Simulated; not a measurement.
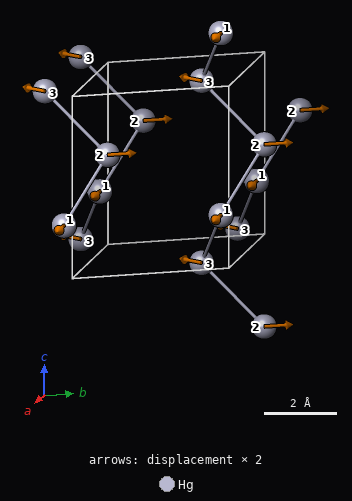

This is a relaxation of a crystal of Hg (built on the trigonal selenium_152 type) (coarse preliminary run). The starting structure is drawn; orange arrows show the displacements (the part carried along by the change of the cell is left out), 2 times their true length.

The picture is a ball-and-stick view of the cell of the calculation, seen slightly off an axis.

Case: trigonal selenium type (P3_121, No. 152).

The calculation used DFT r2SCAN, scalar-relativistic, plane waves, PAW. Set-up: plane-wave cutoff 500 eV; k-point mesh 6 × 6 × 4; occupations gaussian; smearing width 0.1 eV; no spin polarisation; cell and atoms relaxed; force threshold 0.04 eV/Å; at most 70 steps.

**Describe the change and its energy.**

Over 6 accepted moves (7 points after the start) the energy falls by 564 meV per atom. The largest force component goes from 3.3 to 0.0031 eV/Å. Pressure: 7.88 GPa at the start and 0.28 GPa at the end. The SCF was repeated once at an unchanged geometry on a basis and grid sized afresh for the cell, which shifted the energy by 1.2 meV per atom at most. The largest moves relative to the cell, 0.45 Å, are those of Hg1, Hg2 and Hg3. Hg2 goes along +b. Cell: a = b 4.622 → 4.212 Å (−8.9 %), c 5.244 → 5.215 Å (−0.6 %). Volume −17.4 %. Some distances before and after: Hg1–Hg2 3.638 → 2.990 Å, Hg1–Hg2 (another image) 2.513 → 2.988 Å. Among the angles between lasting bonds that change: Hg2–Hg1–Hg3 103.1° → 90.4°. The space group (tolerance 0.01 Å) goes from P3_121 (No. 152) to R-3m (No. 166). The run took roughly 70 core-seconds on a shared host.
